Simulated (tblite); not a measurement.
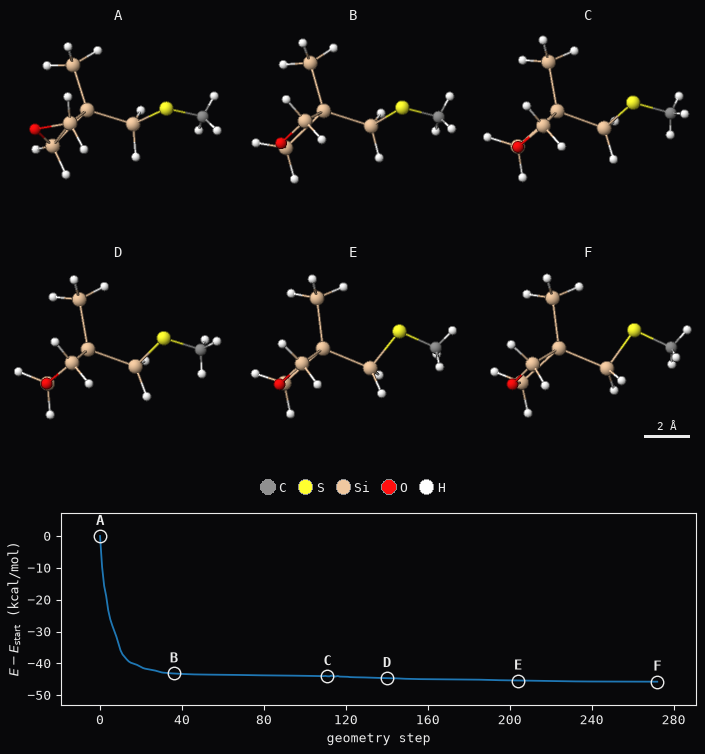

Frames of a relaxation of CH12OSSi5, marked on the history of the run. A ball-and-stick model, seen at a tilt.

All numbers below come from tblite 0.8.0, GFN2-xTB geometry optimisation, gas phase. 

### Describe the path.

An H atom moves most after the best rigid fit: 2.22 Å. By element the largest moves are H 2.22 Å, S 1.47 Å, O 0.89 Å, Si 0.70 Å, C 0.65 Å. Among the contacts that change: Si–Si 2.380 → 2.822 Å, Si–Si 2.194 → 2.346 Å, Si–Si 2.221 → 2.370 Å, Si–Si 2.207 → 2.325 Å. Among the angles between lasting bonds that change: Si–O–Si 87.8° → 117.2°, Si–Si–H 110.3° → 123.3°, Si–Si–H 107.6° → 120.1°. Among other motions, torsion angles change about Si–Si by about 80°, C–S by about 50°, O–Si by about 45°. The energy falls by 45.8 kcal/mol in 272 geometry steps. From step 0 to 36: H atoms move most (0.89 Å), energy −43.2 kcal/mol. From step 36 to 111: an H atom moves most (0.70 Å), energy −0.88 kcal/mol. From step 111 to 140: H atoms move most (0.50 Å), energy −0.59 kcal/mol. From step 140 to 204: an H atom moves most (0.90 Å), energy −0.77 kcal/mol. From step 204 to 272: an H atom moves most (0.93 Å), energy −0.34 kcal/mol.

The GFN2-xTB geometry optimisation behind this (20 atoms in its input) took 7.5 s (wall time) on one thread of Arm Neoverse N1, with a peak memory of 0.18 GiB. The host was shared, so the time is rough.
